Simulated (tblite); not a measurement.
## Frequency calculation, with input and output: CH6BNSi

System: CH6BNSi, SMILES NB1C[SiH2]1.
Method: GFN1-xTB, R-SCC (tblite 0.8.0).

The geometry was optimised with GFN1-xTB.

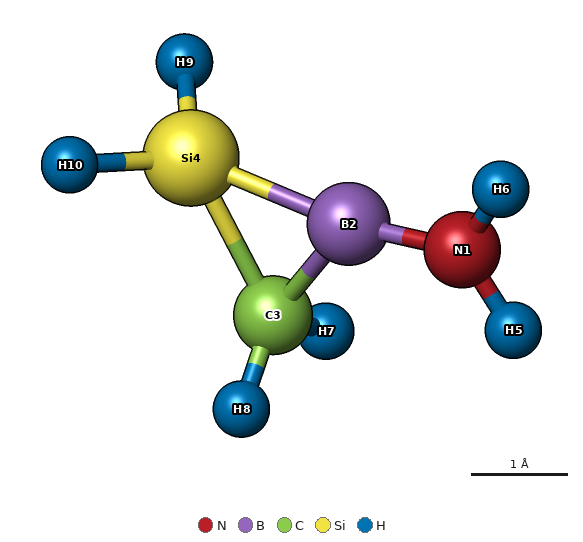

The structure (ball-and-stick view, seen at a tilt; atoms are numbered from 1 in the order of the input). Bond lengths as drawn: B–C 1.68 Å, B–N 1.39 Å, B–Si 1.92 Å, C–H 1.09 Å, C–Si 1.90 Å, H–N 1.00 Å and H–Si 1.45 Å.

**The input (xtb_job.py)**
```python
# GFN1-xTB harmonic vibrations
import json
import numpy as np
from tblite.interface import Calculator
from tblite.interface import symbols_to_numbers
from ase.data import atomic_masses

symbols = list(map(str, np.loadtxt("geom.xyz", skiprows=2, usecols=0, dtype=str, ndmin=1)))
numbers = np.array(symbols_to_numbers(symbols))
positions = np.loadtxt("geom.xyz", skiprows=2, usecols=(1, 2, 3), ndmin=2) / 0.529177210903

calculator = Calculator("GFN1-xTB", numbers, positions, charge=0, uhf=0)
calculator.set("verbosity", 0)
calculator.set("accuracy", 0.01)
res = calculator.singlepoint()
h = 0.005  # bohr
n = positions.size
H, D = np.zeros((n, n)), np.zeros((n, 3))
for a in range(n):
    g, d = [], []
    for sign in (1, -1):
        x = positions.ravel().copy()
        x[a] += sign * h
        calculator.update(x.reshape(-1, 3))
        y = calculator.singlepoint()
        g.append(y.get('gradient').ravel())
        d.append(y.get('dipole'))
    H[a], D[a] = (g[0] - g[1]) / (2 * h), (d[0] - d[1]) / (2 * h)
mass = np.repeat(atomic_masses[numbers], 3)
H = (H + H.T) / 2 / np.sqrt(np.outer(mass, mass))
# project out translations and rotations
com = positions - atomic_masses[numbers] @ positions / atomic_masses[numbers].sum()
T = [np.tile(v, len(numbers)) for v in np.eye(3)] + [np.cross(com, v).ravel() for v in np.eye(3)]
U, sv, _ = np.linalg.svd((np.array(T) * np.sqrt(mass)).T)
Q = U[:, (sv > 1e-3 * sv.max()).sum():]
w, V = np.linalg.eigh(Q.T @ H @ Q)
freq = np.sign(w) * np.sqrt(np.abs(w)) * 5140.487
inten = (((Q @ V).T / np.sqrt(mass)) @ D) ** 2
inten = inten.sum(axis=1) * 974.88
print(f"E = {res.get('energy'):.8f} Eh, max gradient {np.abs(res.get('gradient')).max():.2e} Eh/bohr")
print("mode   frequency/cm^-1   IR/(km/mol)")
for i, (v, s) in enumerate(zip(freq, inten), 1):
    print(f"{i:4d} {v:14.2f} {s:14.3f}")
zpe = freq[freq > 0].sum() / 2 / 219474.63
print(f"imaginary modes: {(freq < -10).sum()}, zero-point energy {zpe:.6f} Eh = {zpe * 27.211386:.4f} eV")
out = {k: np.asarray(res.get(k)).tolist() for k in ("energy", "gradient", "charges", "dipole", "orbital-energies", "orbital-occupations")}
out.update(symbols=symbols, positions=(positions * 0.529177210903).tolist(), frequencies=freq.tolist(), intensities=inten.tolist(), zpe=zpe)
json.dump(out, open("results.json", "w"))
```

**File geom.xyz**
```
10

N     -1.502764     0.452705    -1.077226
B     -0.403556     0.359156    -0.230906
C      0.479333    -1.005703     0.180016
Si     1.082059     0.617558     0.952815
H     -1.901475    -0.341696    -1.545689
H     -1.971243     1.318561    -1.272693
H     -0.073205    -1.766030     0.736446
H      0.972638    -1.513182    -0.651519
H      0.950518     0.754459     2.388012
H      2.367695     1.124162     0.520742
```

Machine: 1 thread of Intel Xeon @ 2.50GHz (Skylake/Cascade Lake), 189 GiB of memory available, shared host.

Command:
```bash
python xtb_job.py
```

**The program's output**
```
E = -11.78552582 Eh, max gradient 2.28e-05 Eh/bohr
mode   frequency/cm^-1   IR/(km/mol)
   1          79.55          0.327
   2         259.81         17.961
   3         330.59         49.269
   4         348.99          2.801
   5         497.31         85.331
   6         534.23          5.531
   7         561.30        315.621
   8         573.87          1.261
   9         619.60        125.145
  10         629.61        247.803
  11         785.77         27.120
  12         804.36         56.282
  13         845.17        369.938
  14         906.86        109.451
  15         976.66        227.804
  16        1363.61         26.757
  17        1417.06         48.854
  18        1533.27        184.083
  19        2220.81        371.738
  20        2221.78        205.884
  21        2987.66          6.106
  22        3007.74          5.329
  23        3518.20          9.579
  24        3596.46          3.309
imaginary modes: 0, zero-point energy 0.069758 Eh = 1.8982 eV
```

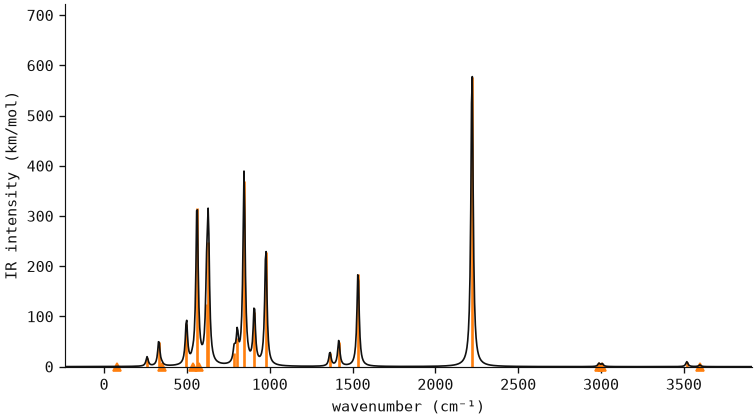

Harmonic infrared spectrum, unscaled: sticks (degenerate modes added up, dark ones marked on the axis) with a Lorentzian envelope of 16 cm⁻¹ full width, scaled to the tallest stick. 24 modes from 80 to 3596 cm⁻¹, none imaginary. The strongest line is at 2221 cm⁻¹ (578 km/mol).

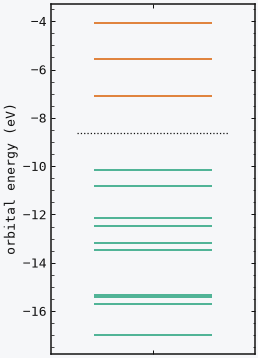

Orbital energies near the frontier; the dotted line parts filled from empty levels, and levels within 0.02 eV of each other stand side by side. Highest filled −10.17 eV, lowest empty −7.08 eV, 3.09 eV apart.

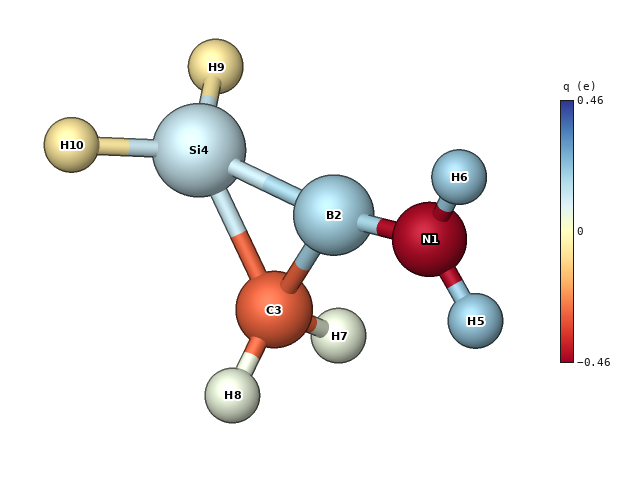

Mulliken charges, as the colour of each atom (ball-and-stick view, seen at a tilt; atoms are numbered from 1 in the order of the input). By element: N −0.44, B +0.19, C −0.28, Si +0.13 and H −0.06 to +0.21 e.

**Summary**

| quantity | value |
| --- | --- |
| outcome | converged |
| total energy | −11.785526 hartree |
| basis functions | 33 |
| largest force | 0.001 eV/Å |
| HOMO | −10.17 eV |
| LUMO | −7.08 eV |
| zero-point energy | 0.069758 hartree |
| dipole moment | 2.72 D |
| wavenumbers, lowest and highest | 80 and 3596 cm⁻¹ |
| wall time | 1.2 s |
| peak memory | 0.067 GiB |
